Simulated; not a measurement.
**Run report: AlSn₉S₁₈Cl₃, geometry relaxation (part 1 of 2)**

AlSn₉S₁₈Cl₃ (slab, 31 atoms in the cell), computed with DFT PBE, scalar-relativistic, plane waves, PAW, PAW set soft_1, no spin polarisation.

It belongs to a series of runs on one base structure; here: end point A relaxed.

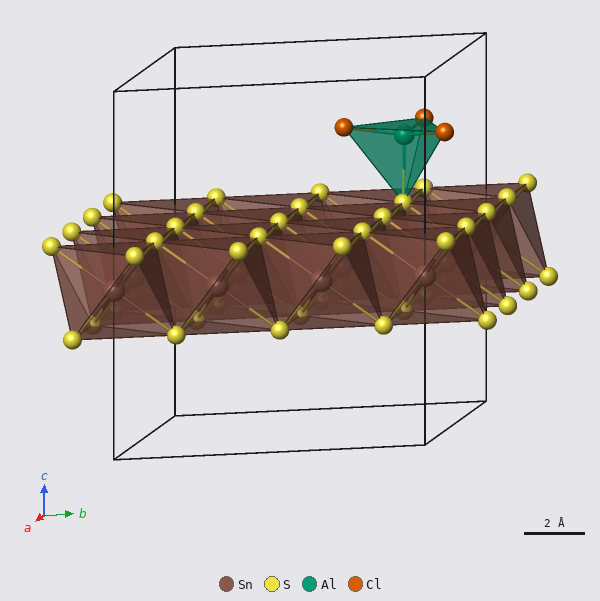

Figure 1. The input geometry (polyhedral view of the cell of the calculation, with the vacuum cut short, seen slightly off an axis; polyhedra are completed across the faces of the cell). An atom can appear more than once, as a periodic image.

### Summary

| quantity | value |
| --- | --- |
| outcome | converged |
| electrons treated | 258 |
| free energy | −74247.6867 eV |
| Fermi energy | −0.297 eV |
| final volume | 1483.17 Å³ |
| largest force (length of the vector) at the end | 0.013 eV/Å |
| hardware | 4 threads of Arm Neoverse V1, 24 GiB of memory available, shared host |
| wall time | 3.5 min (CPU time 13 min) |
| peak memory | 4 GiB |

### Input file
```yaml
crystal:
  lattice:
    - [11.1, 0.0, 0.0]
    - [-5.55, 9.612882, 0.0]
    - [0.0, 0.0, 13.9]
  atoms:
    - { symbol: Sn, position: [0.0, 0.0, 0.176259] }
    - { symbol: S, position: [0.2222222, 0.1111111, 0.2805755] }
    - { symbol: S, position: [0.1111111, 0.2222222, 0.0719424] }
    - { symbol: Sn, position: [0.0, 0.3333333, 0.176259] }
    - { symbol: S, position: [0.2222222, 0.4444444, 0.2805755] }
    - { symbol: S, position: [0.1111111, 0.5555556, 0.0719424] }
    - { symbol: Sn, position: [0.0, 0.6666667, 0.176259] }
    - { symbol: S, position: [0.2222222, 0.7777778, 0.2805755] }
    - { symbol: S, position: [0.1111111, 0.8888889, 0.0719424] }
    - { symbol: Sn, position: [0.3333333, 0.0, 0.176259] }
    - { symbol: S, position: [0.5555556, 0.1111111, 0.2805755] }
    - { symbol: S, position: [0.4444444, 0.2222222, 0.0719424] }
    - { symbol: Sn, position: [0.3333333, 0.3333333, 0.176259] }
    - { symbol: S, position: [0.5555556, 0.4444444, 0.2805755] }
    - { symbol: S, position: [0.4444444, 0.5555556, 0.0719424] }
    - { symbol: Sn, position: [0.3333333, 0.6666667, 0.176259] }
    - { symbol: S, position: [0.5555556, 0.7777778, 0.2805755] }
    - { symbol: S, position: [0.4444444, 0.8888889, 0.0719424] }
    - { symbol: Sn, position: [0.6666667, 0.0, 0.176259] }
    - { symbol: S, position: [0.8888889, 0.1111111, 0.2805755] }
    - { symbol: S, position: [0.7777778, 0.2222222, 0.0719424] }
    - { symbol: Sn, position: [0.6666667, 0.3333333, 0.176259] }
    - { symbol: S, position: [0.8888889, 0.4444444, 0.2805755] }
    - { symbol: S, position: [0.7777778, 0.5555556, 0.0719424] }
    - { symbol: Sn, position: [0.6666667, 0.6666667, 0.176259] }
    - { symbol: S, position: [0.8888889, 0.7777778, 0.2805755] }
    - { symbol: S, position: [0.7777778, 0.8888889, 0.0719424] }
    - { symbol: Al, position: [0.2252118, 0.7809996, 0.4460432] }
    - { symbol: Cl, position: [0.0558663, 0.811517, 0.4683813] }
    - { symbol: Cl, position: [0.1946978, 0.5811421, 0.4683813] }
    - { symbol: Cl, position: [0.4250714, 0.9503397, 0.4683813] }
basis:
  ecutwfc: 420.0
kpoints:
  mp_grid: { grid: [2, 2, 1] }
hamiltonian:
  xc: pbe
  pseudopotentials: { kind: paw, paw: { folder: soft_1 } }
scf:
  occupations: { method: fermi_dirac, width: 0.02 }
  lower_state_search: "off"
relax:
  f_tol: 0.03
  max_steps: 60
  adjacent_minimum: "off"
```

Command:
```bash
dft run input.yaml --threads 4 --pin off --max-ram 10240MiB --backend cpu --events-out ev --progress --plain --runs-dir out
```

### The program's output
```
Engine: dft, aarch64-unknown-linux-gnu
Pseudopotentials: kind: paw
Pseudopotential: Sn, paw, valence charge 14, recommended cutoff 420 eV (normal), [file]
Pseudopotential: S, paw, valence charge 6, recommended cutoff 420 eV (normal), [file]
Pseudopotential: Al, paw, valence charge 3, recommended cutoff 420 eV (normal), [file]
Pseudopotential: Cl, paw, valence charge 7, recommended cutoff 420 eV (normal), [file]
Functional definition: PBE
  parameter kappa = 0.804
  parameter beta = 0.06672455060314922
  exchange = pbe_x(kappa = kappa, mu = beta*pi^2/3)
  correlation = pbe_c(beta = beta)
Crystal: 31 atoms, lattice volume = 1483.172 Å³
Basis set: ecut = 420 eV, 28985 PW (Γ), exchange–correlation on 150×150×192 points (8 copies of the dense FFT grid, shifted against one another)
Bands: 160, of which v1, the nominal top of the filled ones, is band 129 counted from 1 (128 counted from 0)
Symmetry: 1 space group operations
Space group: P1 (ITA 1), of the structure as read, at distance tolerance 1.1e-4 Å
k-points: 4
Non-local potential: Sn, projectors of the file, l = 0: 2, l = 1: 2, l = 2: 2, l = 3: 1
Non-local potential: S, projectors of the file, l = 0: 2, l = 1: 2, l = 2: 1
Non-local potential: Al, projectors of the file, l = 0: 2, l = 1: 2, l = 2: 1
Non-local potential: Cl, projectors of the file, l = 0: 2, l = 1: 2, l = 2: 1
PAW form: soft (Blöchl's): semilocal exchange-correlation on the pseudo side does not see the compensation charge
PAW one-centre angular grid: Sn, 590 points (default); XC on 64 Gauss nodes
PAW one-centre angular grid: S, 110 points (default); XC on 64 Gauss nodes
PAW one-centre angular grid: Al, 110 points (default); XC on 64 Gauss nodes
PAW one-centre angular grid: Cl, 110 points (default); XC on 64 Gauss nodes
Initial density: superposition of atomic densities (neutral atoms: chi_scale 0, normalization atom)
Initial wavefunctions: pseudopotential atomic-orbital guess
Functional: x = pbe(κ = 0.804, μ = 0.2195149727645171), c = pbe(β = 0.06672455060314922)
SCF iter   1: F=—  HF=-74252.831698 eV  |F-HF|=—  |Δ(HF+E_count)|=         —  Δρ=2.83e-2  dr2=1.94e1  ethr=3.10e-3  ⟨swp⟩=8.0  Hψ=3004  notcnv=0  defer=30
preconditioner: auto → Resta (q_TF=auto, 2.038 Å⁻¹)  ε∞=2.1  [insulator: Δε(μ)=2.134 eV  Ē_g=14.852 eV  σ=0.020 eV  W_gap=1.00  n_scr=224 (ndim 8)  ℏωp=15.5 eV  f_vac=0.484  D(μ)=0.00/eV (n_scr^D=0)  ε∞_Penn≈2.1  vacuum switching on, ρ_ref=1.6e-2 e/Å³]
SCF iter   2: F=—  HF=-74247.320174 eV  |F-HF|=—  |Δ(HF+E_count)|=    5.51e0  Δρ=1.18e-2  dr2=1.68e0  ethr=3.10e-3  ⟨swp⟩=3.0  Hψ=1142  notcnv=0  defer=87
SCF iter   3: F=—  HF=-74247.123259 eV  |F-HF|=—  |Δ(HF+E_count)|=   1.97e-1  Δρ=5.05e-3  dr2=2.80e-1  ethr=6.52e-4  ⟨swp⟩=4.0  Hψ=1073  notcnv=0  defer=87
SCF iter   4: F=—  HF=-74247.137110 eV  |F-HF|=—  |Δ(HF+E_count)|=   1.39e-2  Δρ=1.39e-3  dr2=7.02e-2  ethr=1.09e-4  ⟨swp⟩=3.0  Hψ=809  notcnv=0  defer=87
SCF iter   5: F=—  HF=-74247.136792 eV  |F-HF|=—  |Δ(HF+E_count)|=   3.18e-4  Δρ=7.36e-4  dr2=3.60e-2  ethr=2.72e-5  ⟨swp⟩=3.0  Hψ=918  notcnv=0  defer=87
SCF iter   6: F=—  HF=-74247.132525 eV  |F-HF|=—  |Δ(HF+E_count)|=   4.27e-3  Δρ=2.29e-4  dr2=1.74e-3  ethr=1.39e-5  ⟨swp⟩=2.0  Hψ=724  notcnv=0  defer=87
SCF iter   7: F=—  HF=-74247.133568 eV  |F-HF|=—  |Δ(HF+E_count)|=   1.04e-3  Δρ=9.98e-5  dr2=1.69e-4  ethr=6.73e-7  ⟨swp⟩=2.0  Hψ=942  notcnv=0  defer=87
SCF iter   8: F=—  HF=-74247.133683 eV  |F-HF|=—  |Δ(HF+E_count)|=   1.15e-4  Δρ=3.32e-5  dr2=3.16e-5  ethr=6.55e-8  ⟨swp⟩=2.0  Hψ=876  notcnv=0  defer=87
SCF iter   9: F=-74247.133687 eV  HF=-74247.133687 eV  |F-HF|=2.24e-7  |Δ(HF+E_count)|=   3.79e-6  Δρ=1.21e-5  dr2=2.73e-6  ethr=8.72e-9  ⟨swp⟩=5.0  Hψ=2141  notcnv=0
SCF 1 converged in 9 iterations: F = -74247.133687 eV  dr2 = 2.73e-6
  greatest PAW one-centre occupation: 0.993 electrons in one spin orbital (limit 2), on the Sn atom at site 24 (counted from 0), in its partial waves of l = 2
relax step   1: F+E_penalty+E_count = -74247.13368699 eV  Δ(F+E_penalty+E_count) = +0.000e0 eV  max|allowed force component| = 7.825e-1 eV/Å  Δτ_max = 0.0000 Å  (9 SCF iters, dr2 threshold 2.25e-5 eV, accepted)
Initial density: handed on by an earlier stage of this run
Initial wavefunctions: those handed on with the density
iter 1 solved again at ethr=1.73e-4 eV; its pass at ethr=3.10e-3 eV (dr2=4.46e-1 eV) is discarded
SCF iter   1: F=—  HF=-74247.603942 eV  |F-HF|=—  |Δ(HF+E_count)|=         —  Δρ=4.15e-3  dr2=4.42e-1  ethr=1.73e-4  ⟨swp⟩=2.0  Hψ=2456  notcnv=0  defer=88
preconditioner: auto → Resta (q_TF=auto, 2.038 Å⁻¹)  ε∞=2.1  [insulator: Δε(μ)=1.523 eV  Ē_g=14.979 eV  σ=0.020 eV  W_gap=1.00  n_scr=224 (ndim 8)  ℏωp=15.5 eV  f_vac=0.487  D(μ)=0.00/eV (n_scr^D=0)  ε∞_Penn≈2.1  vacuum switching on, ρ_ref=1.6e-2 e/Å³]
SCF iter   2: F=—  HF=-74247.491020 eV  |F-HF|=—  |Δ(HF+E_count)|=   1.13e-1  Δρ=2.35e-3  dr2=8.29e-2  ethr=1.71e-4  ⟨swp⟩=3.0  Hψ=853  notcnv=0  defer=88
SCF iter   3: F=—  HF=-74247.479814 eV  |F-HF|=—  |Δ(HF+E_count)|=   1.12e-2  Δρ=1.08e-3  dr2=2.93e-2  ethr=3.21e-5  ⟨swp⟩=3.0  Hψ=1057  notcnv=0  defer=88
SCF iter   4: F=—  HF=-74247.478310 eV  |F-HF|=—  |Δ(HF+E_count)|=   1.50e-3  Δρ=4.56e-4  dr2=1.35e-2  ethr=1.13e-5  ⟨swp⟩=2.8  Hψ=851  notcnv=0  defer=88
SCF iter   5: F=—  HF=-74247.476619 eV  |F-HF|=—  |Δ(HF+E_count)|=   1.69e-3  Δρ=1.82e-4  dr2=6.90e-4  ethr=5.25e-6  ⟨swp⟩=2.0  Hψ=686  notcnv=0  defer=88
SCF iter   6: F=—  HF=-74247.476645 eV  |F-HF|=—  |Δ(HF+E_count)|=   2.60e-5  Δρ=7.50e-5  dr2=6.82e-5  ethr=2.67e-7  ⟨swp⟩=2.0  Hψ=887  notcnv=0  defer=88
SCF iter   7: F=-74247.476655 eV  HF=-74247.476667 eV  |F-HF|=1.15e-5  |Δ(HF+E_count)|=   2.13e-5  Δρ=3.20e-5  dr2=2.28e-5  ethr=1.48e-8  ⟨swp⟩=5.0  Hψ=2247  notcnv=0
SCF 2 converged in 7 iterations: F = -74247.476655 eV  dr2 = 2.28e-5
  greatest PAW one-centre occupation: 0.993 electrons in one spin orbital (limit 2), on the Sn atom at site 21 (counted from 0), in its partial waves of l = 2
relax step   2: F+E_penalty+E_count = -74247.47665523 eV  Δ(F+E_penalty+E_count) = -3.430e-1 eV  max|allowed force component| = 5.127e-1 eV/Å  Δτ_max = 0.1948 Å  (7 SCF iters, dr2 threshold 3.83e-5 eV, accepted)
SCF iter   1: F=—  HF=-74247.692678 eV  |F-HF|=—  |Δ(HF+E_count)|=         —  Δρ=3.51e-3  dr2=2.57e-1  ethr=1.41e-3  ⟨swp⟩=4.0  Hψ=1359  notcnv=0  defer=88
preconditioner: auto → Resta (q_TF=auto, 2.038 Å⁻¹)  ε∞=2.1  [insulator: Δε(μ)=1.565 eV  Ē_g=14.993 eV  σ=0.020 eV  W_gap=1.00  n_scr=224 (ndim 8)  ℏωp=15.5 eV  f_vac=0.487  D(μ)=0.00/eV (n_scr^D=0)  ε∞_Penn≈2.1  vacuum switching on, ρ_ref=1.6e-2 e/Å³]
SCF iter   2: F=—  HF=-74247.634491 eV  |F-HF|=—  |Δ(HF+E_count)|=   5.82e-2  Δρ=1.95e-3  dr2=4.63e-2  ethr=9.98e-5  ⟨swp⟩=3.0  Hψ=1020  notcnv=0  defer=88
[...]
  greatest PAW one-centre occupation: 0.993 electrons in one spin orbital (limit 2), on the Sn atom at site 6 (counted from 0), in its partial waves of l = 2
relax step   3: F+E_penalty+E_count = -74247.62854509 eV  Δ(F+E_penalty+E_count) = -1.519e-1 eV  max|allowed force component| = 5.283e-1 eV/Å  Δτ_max = 0.1951 Å  (7 SCF iters, dr2 threshold 1.64e-5 eV, accepted)
preconditioner: auto → Resta (q_TF=auto, 2.038 Å⁻¹)  ε∞=2.1  [insulator: Δε(μ)=1.575 eV  Ē_g=14.991 eV  σ=0.020 eV  W_gap=1.00  n_scr=224 (ndim 8)  ℏωp=15.5 eV  f_vac=0.486  D(μ)=0.00/eV (n_scr^D=0)  ε∞_Penn≈2.1  vacuum switching on, ρ_ref=1.6e-2 e/Å³]
relax step   4: F+E_penalty+E_count = -74247.65449088 eV  Δ(F+E_penalty+E_count) = -2.595e-2 eV  max|allowed force component| = 5.713e-2 eV/Å  Δτ_max = 0.0676 Å  (5 SCF iters, dr2 threshold 1.00e-4 eV, accepted)
preconditioner: auto → Resta (q_TF=auto, 2.038 Å⁻¹)  ε∞=2.1  [insulator: Δε(μ)=1.575 eV  Ē_g=14.995 eV  σ=0.020 eV  W_gap=1.00  n_scr=224 (ndim 8)  ℏωp=15.5 eV  f_vac=0.486  D(μ)=0.00/eV (n_scr^D=0)  ε∞_Penn≈2.1  vacuum switching on, ρ_ref=1.6e-2 e/Å³]
relax step   5: F+E_penalty+E_count = -74247.65453070 eV  Δ(F+E_penalty+E_count) = -3.982e-5 eV  max|allowed force component| = 5.380e-2 eV/Å  Δτ_max = 0.0000 Å  (5 SCF iters, accepted)
preconditioner: auto → Resta (q_TF=auto, 2.038 Å⁻¹)  ε∞=2.1  [insulator: Δε(μ)=1.577 eV  Ē_g=14.996 eV  σ=0.020 eV  W_gap=1.00  n_scr=224 (ndim 8)  ℏωp=15.5 eV  f_vac=0.486  D(μ)=0.00/eV (n_scr^D=0)  ε∞_Penn≈2.1  vacuum switching on, ρ_ref=1.6e-2 e/Å³]
relax step   6: F+E_penalty+E_count = -74247.65659279 eV  Δ(F+E_penalty+E_count) = -2.062e-3 eV  max|allowed force component| = 2.222e-2 eV/Å  Δτ_max = 0.0144 Å  (7 SCF iters, accepted)
preconditioner: auto → Resta (q_TF=auto, 2.038 Å⁻¹)  ε∞=2.1  [insulator: Δε(μ)=1.576 eV  Ē_g=14.997 eV  σ=0.020 eV  W_gap=1.00  n_scr=224 (ndim 8)  ℏωp=15.5 eV  f_vac=0.486  D(μ)=0.00/eV (n_scr^D=0)  ε∞_Penn≈2.1  vacuum switching on, ρ_ref=1.6e-2 e/Å³]
relax step   7: F+E_penalty+E_count = -74247.65808816 eV  Δ(F+E_penalty+E_count) = -1.495e-3 eV  max|allowed force component| = 3.326e-2 eV/Å  Δτ_max = 0.0225 Å  (7 SCF iters, accepted)
preconditioner: auto → Resta (q_TF=auto, 2.038 Å⁻¹)  ε∞=2.1  [insulator: Δε(μ)=1.574 eV  Ē_g=14.994 eV  σ=0.020 eV  W_gap=1.00  n_scr=224 (ndim 8)  ℏωp=15.5 eV  f_vac=0.486  D(μ)=0.00/eV (n_scr^D=0)  ε∞_Penn≈2.1  vacuum switching on, ρ_ref=1.6e-2 e/Å³]
relax step   8: F+E_penalty+E_count = -74247.66889714 eV  Δ(F+E_penalty+E_count) = -1.081e-2 eV  max|allowed force component| = 2.628e-2 eV/Å  Δτ_max = 0.2000 Å  (8 SCF iters, accepted)
preconditioner: auto → Resta (q_TF=auto, 2.038 Å⁻¹)  ε∞=2.1  [insulator: Δε(μ)=1.571 eV  Ē_g=14.992 eV  σ=0.020 eV  W_gap=1.00  n_scr=224 (ndim 8)  ℏωp=15.5 eV  f_vac=0.486  D(μ)=0.00/eV (n_scr^D=0)  ε∞_Penn≈2.1  vacuum switching on, ρ_ref=1.6e-2 e/Å³]
relax step   9: F+E_penalty+E_count = -74247.67411761 eV  Δ(F+E_penalty+E_count) = -5.220e-3 eV  max|allowed force component| = 1.700e-1 eV/Å  Δτ_max = 0.1951 Å  (9 SCF iters, accepted)
preconditioner: auto → Resta (q_TF=auto, 2.038 Å⁻¹)  ε∞=2.1  [insulator: Δε(μ)=1.575 eV  Ē_g=14.995 eV  σ=0.020 eV  W_gap=1.00  n_scr=224 (ndim 8)  ℏωp=15.5 eV  f_vac=0.487  D(μ)=0.00/eV (n_scr^D=0)  ε∞_Penn≈2.1  vacuum switching on, ρ_ref=1.6e-2 e/Å³]
  greatest PAW one-centre occupation: 0.993 electrons in one spin orbital (limit 2), on the Sn atom at site 15 (counted from 0), in its partial waves of l = 2
relax step  10: F+E_penalty+E_count = -74247.67454579 eV  Δ(F+E_penalty+E_count) = -4.282e-4 eV  max|allowed force component| = 2.063e-1 eV/Å  Δτ_max = 0.0875 Å  (6 SCF iters, dr2 threshold 1.80e-5 eV, accepted)
preconditioner: auto → Resta (q_TF=auto, 2.038 Å⁻¹)  ε∞=2.1  [insulator: Δε(μ)=1.576 eV  Ē_g=14.999 eV  σ=0.020 eV  W_gap=1.00  n_scr=224 (ndim 8)  ℏωp=15.5 eV  f_vac=0.487  D(μ)=0.00/eV (n_scr^D=0)  ε∞_Penn≈2.1  vacuum switching on, ρ_ref=1.6e-2 e/Å³]
relax step  11: F+E_penalty+E_count = -74247.68440582 eV  Δ(F+E_penalty+E_count) = -9.860e-3 eV  max|allowed force component| = 3.334e-2 eV/Å  Δτ_max = 0.0887 Å  (5 SCF iters, dr2 threshold 4.26e-5 eV, accepted)
preconditioner: auto → Resta (q_TF=auto, 2.038 Å⁻¹)  ε∞=2.1  [insulator: Δε(μ)=1.576 eV  Ē_g=14.997 eV  σ=0.020 eV  W_gap=1.00  n_scr=224 (ndim 8)  ℏωp=15.5 eV  f_vac=0.487  D(μ)=0.00/eV (n_scr^D=0)  ε∞_Penn≈2.1  vacuum switching on, ρ_ref=1.6e-2 e/Å³]
relax step  12: F+E_penalty+E_count = -74247.68441483 eV  Δ(F+E_penalty+E_count) = -9.012e-6 eV  max|allowed force component| = 3.203e-2 eV/Å  Δτ_max = 0.0000 Å  (5 SCF iters, accepted)
preconditioner: auto → Resta (q_TF=auto, 2.038 Å⁻¹)  ε∞=2.1  [insulator: Δε(μ)=1.576 eV  Ē_g=14.998 eV  σ=0.020 eV  W_gap=1.00  n_scr=224 (ndim 8)  ℏωp=15.5 eV  f_vac=0.487  D(μ)=0.00/eV (n_scr^D=0)  ε∞_Penn≈2.1  vacuum switching on, ρ_ref=1.6e-2 e/Å³]
  greatest PAW one-centre occupation: 0.993 electrons in one spin orbital (limit 2), on the Sn atom at site 9 (counted from 0), in its partial waves of l = 2
relax step  13: F+E_penalty+E_count = -74247.68588996 eV  Δ(F+E_penalty+E_count) = -1.475e-3 eV  max|allowed force component| = 1.034e-2 eV/Å  Δτ_max = 0.0579 Å  (8 SCF iters, accepted)
preconditioner: auto → Resta (q_TF=auto, 2.038 Å⁻¹)  ε∞=2.1  [insulator: Δε(μ)=1.578 eV  Ē_g=14.998 eV  σ=0.020 eV  W_gap=1.00  n_scr=224 (ndim 8)  ℏωp=15.5 eV  f_vac=0.487  D(μ)=0.00/eV (n_scr^D=0)  ε∞_Penn≈2.1  vacuum switching on, ρ_ref=1.6e-2 e/Å³]
relax step  14: F+E_penalty+E_count = -74247.68642468 eV  Δ(F+E_penalty+E_count) = -5.347e-4 eV  max|allowed force component| = 5.342e-2 eV/Å  Δτ_max = 0.1052 Å  (7 SCF iters, accepted)
relax step  15: F+E_penalty+E_count = -74247.68674258 eV  Δ(F+E_penalty+E_count) = -3.179e-4 eV  max|allowed force component| = 1.285e-2 eV/Å  Δτ_max = 0.0104 Å  (6 SCF iters, accepted)
```
